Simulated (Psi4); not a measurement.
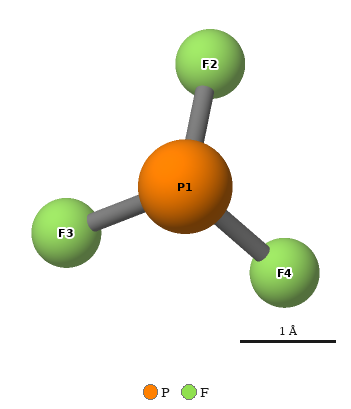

**Figure 1.** The structure (ball-and-stick view, seen at a tilt; atoms are numbered from 1 in the order of the input).

## PF3: excited-state calculation

PF3, SMILES FP(F)F, computed with TDDFT (PBE)/cc-pVDZ, RKS (Psi4 1.11).

The geometry comes from this level: GFN2-xTB.

## Input (calc.dat)
```python
memory 1600 mb

molecule molecule1 {
  0 1
  P     -0.004630     0.005090     0.642290
  F      1.349610    -0.029560    -0.203150
  F     -0.648490     1.180250    -0.228190
  F     -0.696500    -1.155780    -0.210950
  units angstrom
  symmetry c1
}

set globals {
  basis cc-pVDZ
  reference rks
  puream true
  scf_type df
  dft_radial_points 99
  dft_spherical_points 590
  df_basis_scf def2-universal-jfit
  save_jk true
}

from psi4.driver.procrouting.response.scf_response import tdscf_excitations
e_tot, wfn = energy('pbe', return_wfn=True)
states = tdscf_excitations(wfn, states=4, tda=False)
```

Machine: 1 thread of Intel Xeon (Sapphire Rapids), 16 GiB of memory available, shared host.

Launched with:
```bash
psi4 -n 1 calc.dat calc.out
```

## What the program printed
```
Psi4 1.11 release

   => Loading Basis Set <=

    Name: CC-PVDZ
    Role: ORBITAL
    Keyword: BASIS

         ---------------------------------------------------------
                                   SCF
                              RKS Reference
                        1 Threads,   1525 MiB Core
         ---------------------------------------------------------

  ==> Geometry <==

    Molecular point group: c1
    Full point group: C1

    Geometry (in Angstrom), charge = 0, multiplicity = 1:

       Center              X                  Y                   Z               Mass
    ------------   -----------------  -----------------  -----------------  -----------------
         P           -0.003997550916     0.004397090040     0.554854020056    30.973761998420
         F            1.350242449084    -0.030252909960    -0.290585979944    18.998403162730
         F           -0.647857550916     1.179557090040    -0.315625979944    18.998403162730
         F           -0.695867550916    -1.156472909960    -0.298385979944    18.998403162730

  Running in c1 symmetry.

  Rotational constants: A =      0.25338  B =      0.25318  C =      0.16260 [cm^-1]
  Rotational constants: A =   7596.04982  B =   7590.17019  C =   4874.58808 [MHz]
  Nuclear repulsion =  189.190298219164447

  Charge       = 0
  Multiplicity = 1
  Electrons    = 42
  Nalpha       = 21
  Nbeta        = 21

  ==> Algorithm <==

  SCF Algorithm Type is DF.
  DIIS enabled.
  MOM disabled.
  Fractional occupation disabled.
  Guess Type is SAD.
  Energy threshold   = 1.00e-06
  Density threshold  = 1.00e-06
  Integral threshold = 1.00e-12

  ==> Primary Basis <==

  Basis Set: CC-PVDZ
    Blend: CC-PVDZ
    Number of shells: 26
    Number of basis functions: 60
    Number of Cartesian functions: 64
    Spherical Harmonics?: true
    Max angular momentum: 2

  ==> DFT Potential <==

   => LibXC <=

    Version 7.1.2

   => Composite Functional: PBE <=

    PBE GGA Exchange-Correlation Functional

    Deriv               =              1
    GGA                 =           TRUE
    Meta                =          FALSE

    Exchange Hybrid     =          FALSE
    MP2 Hybrid          =          FALSE

   => Exchange Functionals <=

    1.0000     XC_GGA_X_PBE

   => Correlation Functionals <=

    1.0000     XC_GGA_C_PBE

   => LibXC Density Thresholds  <==

    XC_GGA_C_PBE:  1.00E-12
    XC_GGA_X_PBE:  1.00E-15

   => Molecular Quadrature <=

    Radial Scheme          =       TREUTLER
    Pruning Scheme         =           NONE
    Nuclear Scheme         =       TREUTLER

    Blocking Scheme        =         OCTREE
    BS radius alpha        =              1
    Pruning alpha          =              1
    Radial Points          =             99
    Spherical Points       =            590
    Total Points           =         223740
    Total Blocks           =           1680
    Max Points             =            256
    Max Functions          =             60
    Weights Tolerance      =       1.00E-15

   => Loading Basis Set <=

    Name: DEF2-UNIVERSAL-JFIT
    Role: JKFIT
    Keyword: DF_BASIS_SCF

  ==> Integral Setup <==

  DFHelper Memory: AOs need 0.006 GiB; user supplied 0.786 GiB.
  SCF_SUBTYPE=INCORE selected. In-core MEM_DF algorithm will be used.
  Using in-core AOs.

  ==> MemDFJK: Density-Fitted J/K Matrices <==

    J tasked:                   Yes
    K tasked:                    No
    wK tasked:                   No
    Memory [MiB]:               804
    Algorithm:                 Core
    Schwarz Cutoff:           1E-12
    Mask sparsity (%):       0.0000
    Fitting Condition:        1E-10

   => Auxiliary Basis Set <=

  Basis Set: DEF2-UNIVERSAL-JFIT
    Blend: DEF2-UNIVERSAL-JFIT
    Number of shells: 62
    Number of basis functions: 198
    Number of Cartesian functions: 246
    Spherical Harmonics?: true
    Max angular momentum: 4

  Cached 100.0% of DFT collocation blocks in 0.332 [GiB].

  Minimum eigenvalue in the overlap matrix is 3.4375984854E-02.
  Reciprocal condition number of the overlap matrix is 1.1219527621E-02.
    Using symmetric orthogonalization.

  ==> Pre-Iterations <==

  SCF Guess: Superposition of Atomic Densities via on-the-fly atomic UHF (no occupation information).

   -------------------------
    Irrep   Nso     Nmo
   -------------------------
     A         60      60
   -------------------------
    Total      60      60
   -------------------------

  ==> Iterations <==

                           Total Energy        Delta E     RMS |[F,P]|

   @DF-RKS iter SAD:  -640.29940097496410   -6.40299e+02   0.00000e+00
   @DF-RKS iter   1:  -640.43785731097080   -1.38456e-01   8.95782e-03 ADIIS/DIIS
   @DF-RKS iter   2:  -640.16573132036172    2.72126e-01   1.74663e-02 ADIIS/DIIS
   @DF-RKS iter   3:  -640.52666756702388   -3.60936e-01   8.48283e-04 ADIIS/DIIS
   @DF-RKS iter   4:  -640.52797195074322   -1.30438e-03   1.80494e-04 ADIIS/DIIS
   @DF-RKS iter   5:  -640.52801956582198   -4.76151e-05   4.01576e-05 DIIS
   @DF-RKS iter   6:  -640.52802099867154   -1.43285e-06   2.60979e-05 DIIS
   @DF-RKS iter   7:  -640.52802184535108   -8.46680e-07   1.60400e-06 DIIS
   @DF-RKS iter   8:  -640.52802184840789   -3.05681e-09   1.59237e-07 DIIS
  Energy and wave function converged.

  ==> Post-Iterations <==

   Electrons on quadrature grid:
      Ntotal   =   42.0000007762 ; deviation = 7.762e-07

    Orbital Energies [Eh]
    ---------------------

    Doubly Occupied:

       1A    -76.477797     2A    -24.293801     3A    -24.293517
       4A    -24.293391     5A     -6.450731     6A     -4.669741
       7A     -4.669731     8A     -4.663976     9A     -1.161109
      10A     -1.105431    11A     -1.105034    12A     -0.597448
      13A     -0.479722    14A     -0.479586    15A     -0.448524
      16A     -0.402455    17A     -0.402344    18A     -0.360763
      19A     -0.360552    20A     -0.349138    21A     -0.287864

    Virtual:

      22A     -0.040789    23A     -0.040660    24A      0.096807
      25A      0.318075    26A      0.344625    27A      0.356389
      28A      0.356513    29A      0.446041    30A      0.446161
      31A      0.470258    32A      0.684857    33A      0.685310
      34A      1.060985    35A      1.061106    36A      1.065497
      37A      1.139687    38A      1.139828    39A      1.204134
      40A      1.205501    41A      1.316105    42A      1.316229
      43A      1.995796    44A      1.995974    45A      2.331420
      46A      3.383906    47A      3.403267    48A      3.403470
      49A      3.422455    50A      3.422799    51A      3.423176
      52A      3.425531    53A      3.430238    54A      3.430526
      55A      3.558784    56A      3.558838    57A      3.593995
      58A      3.688711    59A      3.816960    60A      3.817383

    Final Occupation by Irrep:
              A
    DOCC [    21 ]
    NA   [    21 ]
    NB   [    21 ]

  @DF-RKS Final Energy:  -640.52802184840789

   => Energetics <=

    Nuclear Repulsion Energy =            189.1902982191644469
    One-Electron Energy =               -1266.1465141962662528
    Two-Electron Energy =                 490.7185096980039134
    DFT Exchange-Correlation Energy =     -54.2903155693100601
    Empirical Dispersion Energy =           0.0000000000000000
    VV10 Nonlocal Energy =                  0.0000000000000000
    Total Energy =                       -640.5280218484078887

Computation Completed

Properties will be evaluated at   0.000000,   0.000000,   0.000000 [a0]

Properties computed using the SCF density matrix

 Multipole Moments:

 ------------------------------------------------------------------------------------
     Multipole            Electronic (a.u.)      Nuclear  (a.u.)        Total (a.u.)
 ------------------------------------------------------------------------------------

 L = 1.  Multiply by 2.5417464519 to convert [e a0] to [Debye]
 Dipole X            :          0.0004684           -0.0024701           -0.0020018
 Dipole Y            :          0.0021856            0.0027170            0.0049026
 Dipole Z            :          0.2063616            0.3428508            0.5492124
 Magnitude           :                                                    0.5492380

 ------------------------------------------------------------------------------------

	total time  =          4 seconds =       0.07 minutes

******************************************************************************************
**********                               WARNING                                **********
**********       The names of excited state variables changed between 1.5       **********
**********     and 1.6. For a quick solution, remove the symmetry specifier     **********
**********   from the variable name. For full details, see 'Notes on Psivars'   **********
**********                        in the documentation.                         **********
******************************************************************************************

         ---------------------------------------------------------
                         TDSCF excitation energies
         ---------------------------------------------------------

  ==> Options <==

     Residual threshold  : 1.0000e-04
     Initial guess       : denominators
     Reference           : RHF
     Solver type         : RPA (Hamiltonian)

  ==> Requested Excitations <==

      4 singlet states with A symmetry

  ==> Seeking the lowest 4 singlet states with A symmetry

                        Generalized Hamiltonian Solver

  ==> Options <==

    Max number of iterations        = 60
    Eigenvector tolerance           = 1.0000e-04
    Max number of expansion vectors = 800

  => Iterations <=
                              Max[D[value]]     Max[|R|]   # vectors
  HamiltonianSolver iter   1:   3.24778e-01  1.47325e-01     16
  HamiltonianSolver iter   2:   8.99318e-03  5.94096e-02     20
  HamiltonianSolver iter   3:   6.93977e-04  3.05005e-02     28
  HamiltonianSolver iter   4:   1.11306e-04  1.59742e-02     36
  HamiltonianSolver iter   5:   2.91073e-05  7.62833e-03     44
  HamiltonianSolver iter   6:   5.01370e-06  2.34971e-03     52
  HamiltonianSolver iter   7:   5.68836e-07  6.48261e-04     60
  HamiltonianSolver iter   8:   3.94093e-08  1.91733e-04     66
  HamiltonianSolver iter   9:   2.67186e-09  5.18525e-05     68      Converged

******************************************************************************************
**********                               WARNING                                **********
**********  Length-gauge rotatory strengths are **NOT** gauge-origin invariant  **********
******************************************************************************************

                                    Excitation Energy         Total Energy        Oscillator Strength             Rotatory Strength
     #   Sym: GS->ES (Trans)        au              eV              au          au (length)    au (velocity)    au (length)    au (velocity)
    ---- -------------------- --------------- --------------- --------------- --------------- --------------- --------------- ---------------
     1        A->A (1 A)       0.28892         7.86187        -640.23910       0.0985          0.0956          0.0001          0.0000
     2        A->A (1 A)       0.28899         7.86380        -640.23903       0.0982          0.0954         -0.0001         -0.0000
     3        A->A (1 A)       0.32181         8.75680        -640.20622       0.0001          0.0002          0.0000          0.0000
     4        A->A (1 A)       0.32299         8.78902        -640.20503       0.0408          0.0531         -0.0003          0.0001

Contributing excitations and de-excitations
Only contributions with abs(coeff) > 1.00e-01 will be printed:

Excited State    1 (1 A):   0.28892 au   157.70 nm f = 0.0985
  Sums of squares: Xssq =  1.008002e+00; Yssq =  8.002463e-03; Xssq - Yssq =  1.000000e+00
     15a  ->  22a     0.114205 ( 1.304%)
     20a  ->  23a     0.307312 ( 9.444%)
     21a  ->  22a    -0.928321 (86.178%)
     21a  ->  23a    -0.109425 ( 1.197%)

Excited State    2 (1 A):   0.28899 au   157.66 nm f = 0.0982
  Sums of squares: Xssq =  1.007973e+00; Yssq =  7.972776e-03; Xssq - Yssq =  1.000000e+00
     15a  ->  23a    -0.113960 ( 1.299%)
     20a  ->  22a     0.308292 ( 9.504%)
     21a  ->  22a    -0.109335 ( 1.195%)
     21a  ->  23a     0.927949 (86.109%)

Excited State    3 (1 A):   0.32181 au   141.59 nm f = 0.0001
  Sums of squares: Xssq =  1.000048e+00; Yssq =  4.807402e-05; Xssq - Yssq =  1.000000e+00
     18a  ->  22a    -0.675157 (45.584%)
     19a  ->  22a     0.117596 ( 1.383%)
     19a  ->  23a     0.718687 (51.651%)

Excited State    4 (1 A):   0.32299 au   141.07 nm f = 0.0408
  Sums of squares: Xssq =  1.002345e+00; Yssq =  2.345093e-03; Xssq - Yssq =  1.000000e+00
     16a  ->  22a     0.151471 ( 2.294%)
     17a  ->  23a    -0.150427 ( 2.263%)
     18a  ->  22a     0.221175 ( 4.892%)
     18a  ->  23a     0.229092 ( 5.248%)
     19a  ->  22a    -0.245552 ( 6.030%)
     19a  ->  23a     0.174392 ( 3.041%)
     20a  ->  22a    -0.811855 (65.911%)
     20a  ->  23a     0.156368 ( 2.445%)
     21a  ->  23a     0.217324 ( 4.723%)

******************************************************************************************
**********                               WARNING                                **********
**********       The names of excited state variables changed between 1.5       **********
**********     and 1.6. For a quick solution, remove the symmetry specifier     **********
**********   from the variable name. For full details, see 'Notes on Psivars'   **********
**********                        in the documentation.                         **********
******************************************************************************************

    Psi4 run time: 0:00:19.61
```

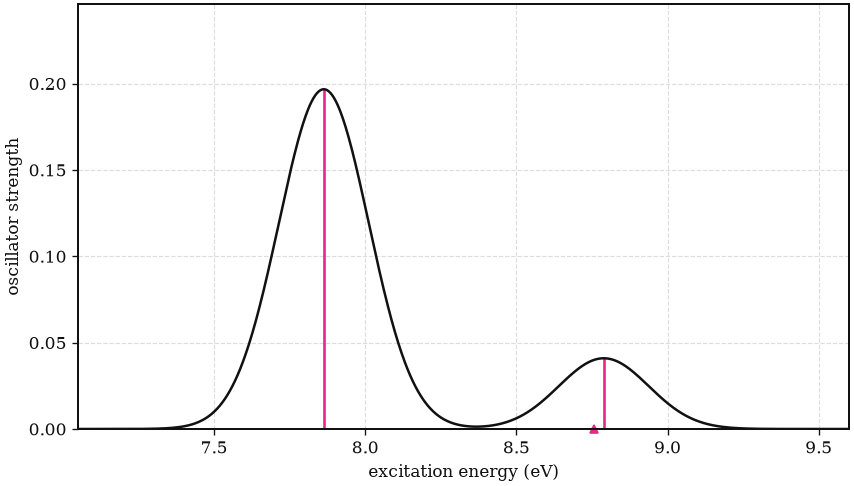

**Figure 2.** Computed excitations as sticks (degenerate states added up, dark ones marked on the axis), with a Gaussian envelope of 0.35 eV full width at half maximum, scaled to the tallest. Of the 4 states the lowest lies at 7.86 eV (f = 0.099); the strongest line is at 7.86 eV, or 158 nm (f = 0.197, summed over 2 states that lie within 0.004 eV).

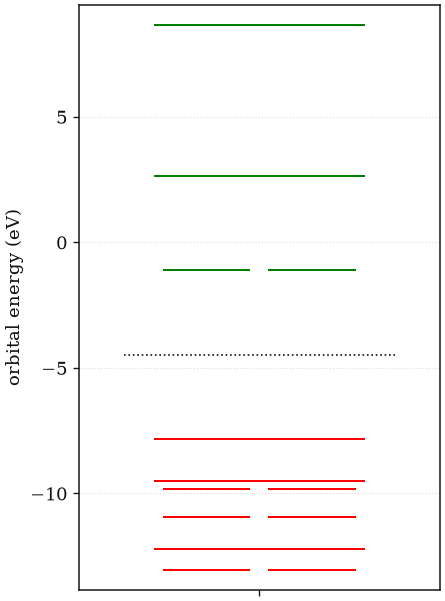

**Figure 3.** Orbital energies near the frontier; the dotted line parts filled from empty levels, and levels within 0.02 eV of each other stand side by side. Highest filled −7.83 eV, lowest empty −1.11 eV, 6.72 eV apart.

## Summary

| quantity | value |
| --- | --- |
| outcome | converged |
| total energy | −640.528022 hartree |
| basis functions | 60 |
| HOMO | −7.83 eV |
| LUMO | −1.11 eV |
| dipole moment | 1.40 D |
| lowest excitation | 7.86 eV |
| wall time | 21 s |
| peak memory | 0.59 GiB |
